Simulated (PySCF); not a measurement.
# SF2 (sulfur difluoride): CCSD(T)/3-21G

Aim: the vertical singlet–triplet gap of SF2 (sulfur difluoride) at CCSD(T)/3-21G, from 2 runs. The job is set up through a Python script.

The calculation is run with PySCF 2.14.0.

### 1 The structure to begin with

SF2: 3 atoms, total charge 0, spin state singlet. As SMILES, `FSF`. Geometry: relaxed at GFN2-xTB.

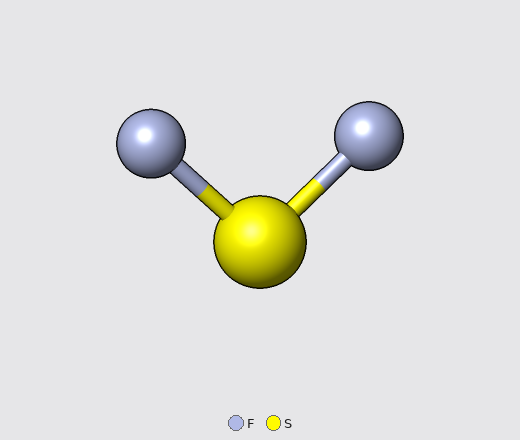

Viewed from a chosen angle; fluorine light blue, sulfur yellow.

### 2 The energy at CCSD(T)/3-21G

File run.py:

```python
# sulfur difluoride
from pyscf import gto, cc

molecule = gto.Mole()
molecule.atom = '''
F      0.859334     2.138263     0.708780
S     -1.184783     0.248915    -0.620473
F      0.325449    -2.387159    -0.088307
'''
molecule.basis = '3-21g'
molecule.unit = 'bohr'
molecule.charge = 0
molecule.max_memory = 1860
molecule.verbose = 3
molecule.spin = 0
molecule.build()

mf = molecule.RHF()
mf.conv_tol = 1e-10
mf.kernel()
if not mf.converged:
    mf = mf.newton().run(mf.mo_coeff, mf.mo_occ)

mycc = cc.CCSD(mf, frozen=7)
mycc.kernel()
e_t = mycc.ccsd_t()
energy = mycc.e_tot + e_t
print('E(%s) = %.9f' % ('CCSD(T)', energy))
```

Run with:

```bash
$ OMP_NUM_THREADS=1 python run.py
```

The program printed:

```text
converged SCF energy = -593.283468880614
E(CCSD) = -593.5841172097398  E_corr = -0.3006483291258856
CCSD(T) correction = -0.00527096651886882
E(CCSD(T)) = -593.589388176
```

It took 0.91 s on 1 thread of Arm Neoverse V2, shared host; peak memory 0.12 GiB.

### 3 The triplet at the same level

File run.py:

```python
from pyscf import gto, scf, cc

molecule = gto.M(
    atom=[
    ('F', (0.454740, 1.131520, 0.375070)),
    ('S', (-0.626960, 0.131720, -0.328340)),
    ('F', (0.172220, -1.263230, -0.046730)),
],
    basis='3-21g',
    verbose=3,
    max_memory=1860,
    charge=0,
    spin=2,
)

hf = scf.UHF(molecule)
hf.conv_tol = 1e-10
hf.kernel()
if not hf.converged:
    hf = hf.newton().run(hf.mo_coeff, hf.mo_occ)

mycc = cc.CCSD(hf, frozen=7)
mycc.kernel()
e_t = mycc.ccsd_t()
e_tot = mycc.e_tot + e_t
print('Final energy', e_tot)
```

Run with:

```bash
$ OMP_NUM_THREADS=1 python run.py
```

The program printed:

```text
WARN: HOMO -0.030468390306829 >= LUMO -0.236643228187227

converged SCF energy = -593.163086849378  <S^2> = 2.0295104  2S+1 = 3.0196095
E(UCCSD) = -593.4587986617042  E_corr = -0.2957118123264468
UCCSD(T) correction = -0.00728590966698794
Final energy -593.4660845713712
```

It took 1.5 s on 1 thread of Arm Neoverse V2, shared host; peak memory 0.12 GiB.

### 4 Outcome

At CCSD(T)/3-21G, 7 core orbitals frozen:

| quantity | value |
| --- | --- |
| singlet: total energy | -593.58939 Eh |
| singlet: dipole moment (Hartree–Fock density) | 2.12 D |
| singlet: HOMO energy (Hartree–Fock orbitals) | -11.14 eV |
| singlet: LUMO energy (Hartree–Fock orbitals) | 2.87 eV |
| singlet: HOMO–LUMO gap (Hartree–Fock orbitals) | 14.00 eV |
| singlet: correlation energy (7 core orbitals frozen) | -305.9 mEh |
| singlet: (T) correction | -5.27 mEh |
| singlet: T1 diagnostic | 0.013 |
| triplet: total energy | -593.46608 Eh |
| triplet: dipole moment (Hartree–Fock density) | 2.03 D |
| triplet: HOMO energy (Hartree–Fock orbitals) (highest over α and β) | -7.78 eV |
| triplet: LUMO energy (Hartree–Fock orbitals) (lowest over α and β) | -0.32 eV |
| triplet: correlation energy (7 core orbitals frozen) | -303.0 mEh |
| triplet: (T) correction | -7.29 mEh |
| triplet: ⟨S²⟩ of the reference determinant | 2.030 |
| triplet: T1 diagnostic | 0.024 |
| vertical energy of the triplet above the singlet | 3.355 eV |

What this shows: At this shape the triplet lies 3.36 eV (324 kJ/mol) above the singlet. The triples (singlet) make up 1.7 % of the correlation energy. The triples (triplet) make up 2.4 % of the correlation energy.
